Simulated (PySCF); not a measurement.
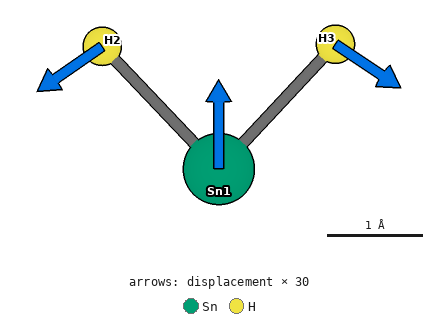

This is a relaxation of SnH2. The starting structure is drawn; blue arrows show the displacements, magnified 30 times. The two geometries are superimposed by the best rigid fit.

A ball-and-stick model, seen face on.

The start comes from GFN2-xTB.

The calculation used PBE0-D3(BJ)/def2-SVP geometry optimisation, gas phase in PySCF 2.14.0, density-fitted response routines. 

Question: What happened in the run?

Answer: Sn1 moves most after the best rigid fit: 0.032 Å. By element the largest moves are Sn 0.032 Å, H 0.028 Å. Among the contacts that change: Sn1–H2 1.800 → 1.782 Å. Among the angles between lasting bonds that change: H2–Sn1–H3 87.0° → 90.2°. Over 2 geometry steps the energy falls by 0.21 kcal/mol. The largest force component goes from 0.42 to 0.0053 eV/Å. The run took roughly 1 core-seconds on a shared host.
